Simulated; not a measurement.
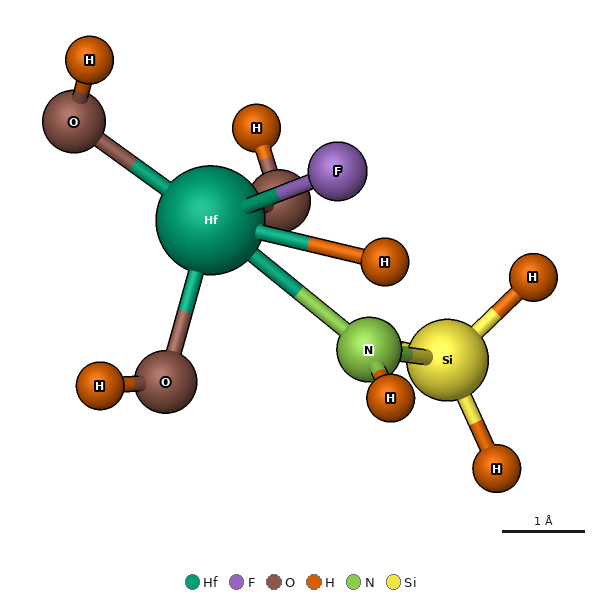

The starting structure (ball-and-stick view, seen at a tilt). Sticks mark near contacts.

# Geometry relaxation, with input and output: HfSiNH8O3F (part 1 of 2)

The run: geometry relaxation of HfSiNH8O3F. Method and program: RKS PBE/def2-SVP.

The input holds or restrains some coordinates. It belongs to a series of runs on one base structure; here: pulled along the bonds that form and break, towards end A.

What the program printed:
```
The last accepted step is kept in [file] (removed where the run ends without a failure and the disk answers)
Engine: dft, aarch64-unknown-linux-gnu
Functional definition: PBE
  parameter kappa = 0.804
  parameter beta = 0.06672455060314922
  exchange = pbe_x(kappa = kappa, mu = beta*pi^2/3)
  correlation = pbe_c(beta = beta)
1723 factors; their error is unknown
mean field evaluation 1: about -19614.8445 eV, gradient 1.2e2 eV
mean field evaluation 2: about -19181.6462 eV, gradient 3.9e2 eV
mean field evaluation 4: about -19637.6912 eV, gradient 5.1e1 eV
mean field evaluation 8: about -19642.1923 eV, gradient 1.2e0 eV
mean field evaluation 16: about -19642.0762 eV, gradient 2.2e-2 eV
mean field -19642.07622473 eV, -721.8329873816 hartree, gradient 3.1e-5 eV, S^2 0.000000; 0 other end points of the search recorded, 0 dependent functions left out
the calculation of the forces begins
reference -19642.07630998 eV, -721.8329905142 hartree; 37, 37 occupied and 123, 123 virtual orbitals, 1723 factors
relax step   1: F+E_penalty+E_count = -19642.07622473 eV  Δ(F+E_penalty+E_count) = +0.000e0 eV  max|allowed force component| = 3.358e0 eV/Å  E_restraint = 25.60397938 eV  max|allowed force component, restraints' pulls added| = 2.702e1 eV/Å  Δτ_max = 0.0000 Å  (35 SCF iters, accepted)
  distance Hf 0 - N 8 = 2.5101 Å
  distance H 14 - F 1 = 1.4039 Å
  distance Hf 0 - F 1 = 2.3300 Å
  distance H 14 - N 8 = 1.5715 Å
these checks for a lower state are left out or cut short: starts, cluster_reference, orbital_swaps, neighbouring_geometries, increment
1723 factors; their error is unknown
mean field evaluation 32: about -19642.6879 eV, gradient 1.1e-5 eV
mean field -19642.68787852 eV, -721.8554652434 hartree, gradient 1.1e-5 eV, S^2 0.000000; 0 other end points of the search recorded, 0 dependent functions left out
[... from here on the field's lines of each further geometry are left out, up to the last ...]
relax step   2: F+E_penalty+E_count = -19642.68787852 eV  Δ(F+E_penalty+E_count) = -6.117e-1 eV  max|allowed force component| = 4.480e0 eV/Å  E_restraint = 11.41223569 eV  max|allowed force component, restraints' pulls added| = 1.901e1 eV/Å  Δτ_max = 0.1977 Å  (38 SCF iters, accepted)
relax step   3: F+E_penalty+E_count = -19643.54440479 eV  Δ(F+E_penalty+E_count) = -8.565e-1 eV  max|allowed force component| = 5.816e0 eV/Å  E_restraint = 3.82772114 eV  max|allowed force component, restraints' pulls added| = 8.279e0 eV/Å  Δτ_max = 0.1950 Å  (37 SCF iters, accepted)
relax step   4: F+E_penalty+E_count = -19644.45400894 eV  Δ(F+E_penalty+E_count) = -9.096e-1 eV  max|allowed force component| = 4.627e0 eV/Å  E_restraint = 0.80568773 eV  max|allowed force component, restraints' pulls added| = 3.636e0 eV/Å  Δτ_max = 0.1948 Å  (37 SCF iters, accepted)
relax step   5: F+E_penalty+E_count = -19645.03403431 eV  Δ(F+E_penalty+E_count) = -5.800e-1 eV  max|allowed force component| = 2.214e0 eV/Å  E_restraint = 0.05828913 eV  max|allowed force component, restraints' pulls added| = 1.583e0 eV/Å  Δτ_max = 0.1948 Å  (36 SCF iters, accepted)
relax step   6: F+E_penalty+E_count = -19645.34909166 eV  Δ(F+E_penalty+E_count) = -3.151e-1 eV  max|allowed force component| = 1.429e0 eV/Å  E_restraint = 0.02405561 eV  max|allowed force component, restraints' pulls added| = 7.276e-1 eV/Å  Δτ_max = 0.2000 Å  (36 SCF iters, accepted)
relax step   7: F+E_penalty+E_count = -19645.53440393 eV  Δ(F+E_penalty+E_count) = -1.853e-1 eV  max|allowed force component| = 7.065e-1 eV/Å  E_restraint = 0.01076234 eV  max|allowed force component, restraints' pulls added| = 3.290e-1 eV/Å  Δτ_max = 0.2000 Å  (35 SCF iters, accepted)
relax step   8: F+E_penalty+E_count = -19645.60226895 eV  Δ(F+E_penalty+E_count) = -6.787e-2 eV  max|allowed force component| = 5.935e-1 eV/Å  E_restraint = 0.00880814 eV  max|allowed force component, restraints' pulls added| = 5.870e-1 eV/Å  Δτ_max = 0.2000 Å  (36 SCF iters, accepted)
relax step   9: F+E_penalty+E_count = -19645.60153903 eV  Δ(F+E_penalty+E_count) = +7.299e-4 eV  max|allowed force component| = 9.351e-1 eV/Å  E_restraint = 0.00323871 eV  max|allowed force component, restraints' pulls added| = 9.351e-1 eV/Å  Δτ_max = 0.1495 Å  (38 SCF iters, accepted)
relax step  10: F+E_penalty+E_count = -19645.60955339 eV  Δ(F+E_penalty+E_count) = -8.014e-3 eV  max|allowed force component| = 1.227e0 eV/Å  E_restraint = 0.00273558 eV  max|allowed force component, restraints' pulls added| = 1.227e0 eV/Å  Δτ_max = 0.1360 Å  (36 SCF iters, accepted)
relax step  11: F+E_penalty+E_count = -19645.66134767 eV  Δ(F+E_penalty+E_count) = -5.179e-2 eV  max|allowed force component| = 8.072e-1 eV/Å  E_restraint = 0.00781445 eV  max|allowed force component, restraints' pulls added| = 3.546e-1 eV/Å  Δτ_max = 0.1997 Å  (37 SCF iters, accepted)
relax step  12: F+E_penalty+E_count = -19645.69352586 eV  Δ(F+E_penalty+E_count) = -3.218e-2 eV  max|allowed force component| = 5.222e-1 eV/Å  E_restraint = 0.00850005 eV  max|allowed force component, restraints' pulls added| = 2.587e-1 eV/Å  Δτ_max = 0.2000 Å  (31 SCF iters, accepted)
relax step  13: F+E_penalty+E_count = -19645.69637172 eV  Δ(F+E_penalty+E_count) = -2.846e-3 eV  max|allowed force component| = 5.070e-1 eV/Å  E_restraint = 0.00788889 eV  max|allowed force component, restraints' pulls added| = 2.153e-1 eV/Å  Δτ_max = 0.0494 Å  (31 SCF iters, accepted)
relax step  14: F+E_penalty+E_count = -19645.70033912 eV  Δ(F+E_penalty+E_count) = -3.967e-3 eV  max|allowed force component| = 4.789e-1 eV/Å  E_restraint = 0.00787329 eV  max|allowed force component, restraints' pulls added| = 3.073e-1 eV/Å  Δτ_max = 0.0948 Å  (31 SCF iters, accepted)
relax step  15: F+E_penalty+E_count = -19645.70311490 eV  Δ(F+E_penalty+E_count) = -2.776e-3 eV  max|allowed force component| = 4.855e-1 eV/Å  E_restraint = 0.00800811 eV  max|allowed force component, restraints' pulls added| = 4.061e-1 eV/Å  Δτ_max = 0.1085 Å  (29 SCF iters, accepted)
relax step  16: F+E_penalty+E_count = -19645.70660296 eV  Δ(F+E_penalty+E_count) = -3.488e-3 eV  max|allowed force component| = 4.978e-1 eV/Å  E_restraint = 0.00729560 eV  max|allowed force component, restraints' pulls added| = 2.514e-1 eV/Å  Δτ_max = 0.0878 Å  (31 SCF iters, accepted)
the calculation of the forces begins
reference -19645.70880306 eV, -721.9664821729 hartree; 37, 37 occupied and 123, 123 virtual orbitals, 1723 factors
relax step  17: F+E_penalty+E_count = -19645.70872057 eV  Δ(F+E_penalty+E_count) = -2.118e-3 eV  max|allowed force component| = 4.920e-1 eV/Å  E_restraint = 0.00657284 eV  max|allowed force component, restraints' pulls added| = 1.205e-1 eV/Å  Δτ_max = 0.1011 Å  (30 SCF iters, accepted)
  distance Hf 0 - N 8 = 3.4021 Å
  distance H 14 - F 1 = 2.1208 Å
  distance Hf 0 - F 1 = 1.9727 Å
  distance H 14 - N 8 = 1.0421 Å
1723 factors; their error is unknown
mean field evaluation 160: about -19645.7086 eV, gradient 3.2e-1 eV
```

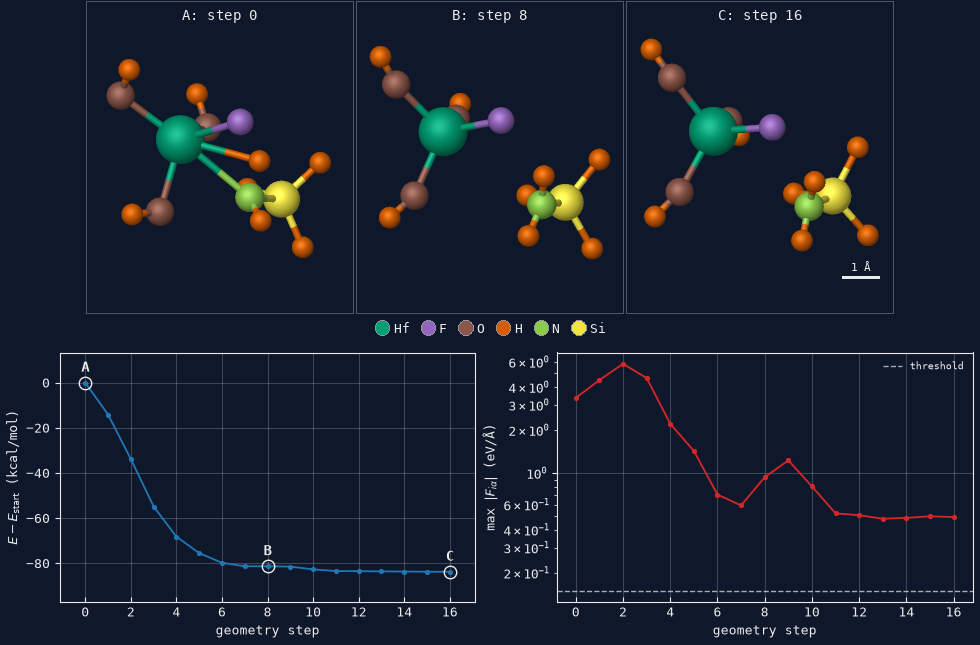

Frames of the restrained relaxation (ball-and-stick view, seen at a tilt) above the curves, on which the letters mark them (the first geometry is step 0 here and step 1 in the log).

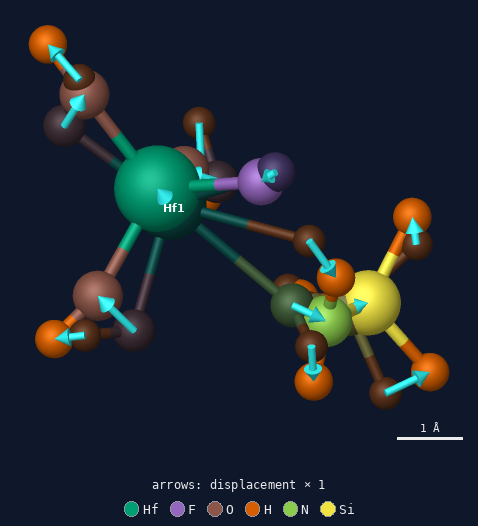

Start (faint) and end (solid) with the displacements as teal arrows, at true length (ball-and-stick view, seen at a tilt). The two geometries are laid on each other by the best rigid fit. The energy falls by 83.8 kcal/mol in 16 geometry steps. Largest force component: 3.4 eV/Å at the start, 0.49 eV/Å at the end. The atom that moves furthest after the best rigid fit is H6 (1.16 Å). Largest moves by element: H 1.16 Å, O 0.89 Å, N 0.58 Å, Hf 0.42 Å, Si 0.33 Å, F 0.31 Å. Among the contacts that change: Hf1–N9 2.510 → 3.402 Å, Hf1–H15 2.408 → 3.120 Å, N9–H15 1.572 → 1.042 Å, Hf1–F2 2.330 → 1.973 Å. New bonds form: N9–H15 (1.57 → 1.04 Å). Bonds break: Hf1–N9 (2.51 → 3.40 Å). Among the angles that change: Hf1–O3–H4 109.5° → 164.0°, Hf1–O7–H8 109.5° → 159.9°, Hf1–O5–H6 109.5° → 147.8°. (Atoms are counted from 1 in the order of the input.)

```
mean field -19645.70872057 eV, -721.9664791413 hartree, gradient 1.5e-5 eV, S^2 0.000000; 1 other end points of the search recorded, 0 dependent functions left out
the calculation of the forces begins
reference -19645.70880306 eV, -721.9664821729 hartree; 37, 37 occupied and 123, 123 virtual orbitals, 1723 factors
Total energy: -19645.70880306 eV, -721.9664821729 hartree
Atom 0 at    -0.112739    -0.389531     0.119599 Å, force     0.108777     0.208503     0.293380 eV/Å
Atom 1 at     0.128005    -0.008418     2.040054 Å, force    -0.042561    -0.072339    -0.240310 eV/Å
Atom 2 at     1.590749    -0.820469    -0.701457 Å, force     0.017039    -0.009098    -0.022132 eV/Å
Atom 3 at     2.286720    -1.210012    -1.244980 Å, force    -0.026357     0.008491     0.025265 eV/Å
Atom 4 at    -1.030223     1.069579    -0.786428 Å, force     0.007047     0.118450    -0.062132 eV/Å
Atom 5 at    -0.965162     1.928465    -1.235768 Å, force     0.003167    -0.120511     0.068054 eV/Å
Atom 6 at    -1.280175    -1.932109     0.007633 Å, force    -0.027410    -0.020058    -0.013526 eV/Å
Atom 7 at    -2.018770    -2.494029    -0.262340 Å, force     0.063729     0.055059     0.021226 eV/Å
Atom 8 at     1.552161     2.406510     1.111847 Å, force    -0.249896    -0.492005     0.362941 eV/Å
Atom 9 at     2.562103     2.285107     0.997228 Å, force    -0.103496     0.003682     0.012574 eV/Å
Atom 10 at     0.718620     3.841976     0.571390 Å, force    -0.053609    -0.057630     0.042196 eV/Å
Atom 11 at     0.316746     3.766054    -0.888553 Å, force     0.037645     0.024473     0.006565 eV/Å
Atom 12 at    -0.549720     3.964988     1.373524 Å, force     0.077323     0.010549    -0.013836 eV/Å
Atom 13 at     1.557543     5.093092     0.714061 Å, force    -0.050849    -0.064949    -0.004200 eV/Å
Atom 14 at     1.179644     1.827496     1.894090 Å, force     0.239451     0.407384    -0.476063 eV/Å
Dipole moment:     0.232063    -0.117034    -0.422743 e Å
```

Trajectory as extended XYZ (Å, eV, eV/Å), 15 of the 17 frames kept, from step=1 to step=17:
```
15
Properties=species:S:1:pos:R:3:forces:R:3 step=1 energy=-19642.07623
Hf    0.0000    0.0000    0.0000    2.0188   2.4251   0.4485
F     0.0000    0.0000    2.3300    0.4083   0.3831  -2.3330
O     1.9520    0.0000   -0.6893   -1.5326  -2.3742   0.2173
H     2.2684   -0.9521   -0.8060   -0.2688   1.0375  -0.1921
O    -0.9750    1.6891   -0.6893   -1.0299  -2.6306   0.2014
H    -1.9328    1.4584   -0.9117    1.1262   0.4992   0.1299
O    -0.9750   -1.6891   -0.6893    0.1506   0.7775   2.0989
H    -1.4296   -2.1548    0.0831    0.4257   0.3012  -1.2624
N     1.3164    1.9852    0.7915   -1.0711  -1.9330   3.3580
H     2.1729    1.8447    1.3999   -0.2673   0.6149  -1.4521
Si    0.8002    3.6657    0.3207    0.2331  -1.6285   0.7692
H     0.2091    3.6381   -1.0140   -0.0673   0.1638  -0.6361
H    -0.1852    4.1591    1.2785   -0.6240   0.5154   0.4977
H     1.9619    4.5500    0.3195    0.7614   0.4959   0.0965
H     0.7522    1.1344    1.9863   -0.2630   1.3526  -1.9417
15
Properties=species:S:1:pos:R:3:forces:R:3 step=2 energy=-19642.68788
Hf   -0.0732   -0.1165    0.0194    3.2546   4.4800   1.2940
F    -0.0537   -0.0834    2.2498   -0.0859  -0.2698  -2.8063
O     1.9237   -0.0200   -0.6823   -2.1662  -1.9076   0.5688
H     2.2682   -0.9482   -0.8093   -0.1186   0.6670  -0.1895
O    -0.9764    1.6547   -0.6825   -0.4917  -2.8653   0.5583
H    -1.9282    1.4624   -0.9123    0.6868   0.4181   0.0300
O    -0.9788   -1.6928   -0.6795   -0.5703  -0.5984   0.9701
H    -1.4296   -2.1565    0.0763    0.0677  -0.1291  -0.8217
N     1.3561    2.0716    0.9283   -3.1442  -3.0988   2.7581
H     2.2036    1.8532    1.4082    1.9744   0.5733  -0.4165
Si    0.8015    3.6665    0.3282    0.2281  -1.1660   0.8606
H     0.2098    3.6384   -1.0182    0.0294   0.0324  -0.4460
H    -0.1913    4.1651    1.2830   -0.5943   0.4971   0.3664
H     1.9685    4.5550    0.3206    0.6260   0.4460   0.0424
H     0.8351    1.2792    1.8802    0.3042   2.9212  -2.7687
15
Properties=species:S:1:pos:R:3:forces:R:3 step=3 energy=-19643.54441
Hf   -0.1199   -0.1966    0.0369    3.9396   5.8165   1.4659
F    -0.1110   -0.1757    2.1560   -0.2100  -0.3919  -2.5490
O     1.8887   -0.0415   -0.6714   -2.3425  -1.4904   0.7377
H     2.2679   -0.9434   -0.8121   -0.0062   0.3624  -0.1836
O    -0.9777    1.6134   -0.6709   -0.1034  -2.8020   0.7516
H    -1.9240    1.4670   -0.9129    0.3305   0.3290  -0.0460
O    -0.9915   -1.7110   -0.6769   -1.0578  -1.6232  -0.0937
H    -1.4341   -2.1649    0.0704   -0.3043  -0.5631  -0.3555
N     1.3829    2.1477    1.0499   -3.0746  -2.6417   1.9179
H     2.2519    1.8619    1.4089    2.7799   0.4417  -0.4613
Si    0.8036    3.6598    0.3391    0.2764  -0.6591   0.6906
H     0.2118    3.6369   -1.0213    0.1127  -0.0623  -0.2538
H    -0.1990    4.1719    1.2865   -0.5346   0.4253   0.2482
H     1.9751    4.5596    0.3205    0.4396   0.3488   0.0060
H     0.9109    1.4434    1.8072   -0.2454   2.5099  -1.8749
15
Properties=species:S:1:pos:R:3:forces:R:3 step=4 energy=-19644.45401
Hf   -0.1358   -0.2384    0.0172    3.0174   4.6268   0.5769
F    -0.1418   -0.2359    2.0262   -0.1853  -0.3175  -1.2617
O     1.8191   -0.0827   -0.6487   -1.6054  -1.1443   0.4972
H     2.2683   -0.9419   -0.8188   -0.0214   0.3220  -0.1116
O    -0.9782    1.5310   -0.6456   -0.1915  -2.0577   0.5174
H    -1.9226    1.4734   -0.9162    0.3078   0.2450  -0.0123
O    -1.0239   -1.7620   -0.6868   -0.7590  -1.2463  -0.2896
H    -1.4558   -2.1989    0.0662   -0.4736  -0.7291  -0.0645
N     1.4261    2.2691    1.1961   -0.3893  -2.0719   1.0230
H     2.3517    1.8829    1.3864    0.6979   0.8050  -0.9403
Si    0.8106    3.6689    0.3555    0.2952  -0.1266   0.4553
H     0.2212    3.6298   -1.0218    0.1617  -0.1311  -0.0788
H    -0.2152    4.1883    1.2897   -0.4324   0.3427   0.0840
H     1.9877    4.5736    0.3186    0.2622   0.3582  -0.0637
H     0.9239    1.5715    1.7918   -0.6843   1.1249  -0.3313
```

Cost: the PBE/def2-SVP relaxation behind this (15 atoms in its input) took 47 s (wall time) on 4 threads of Arm Neoverse V2, with a peak memory of 0.25 GiB. Launch command: `dft run input.yaml --threads 4 --pin off --max-ram 5120MiB --backend cpu --events-out ev --progress --plain --runs-dir out`. The host was shared, and the program was a development build.
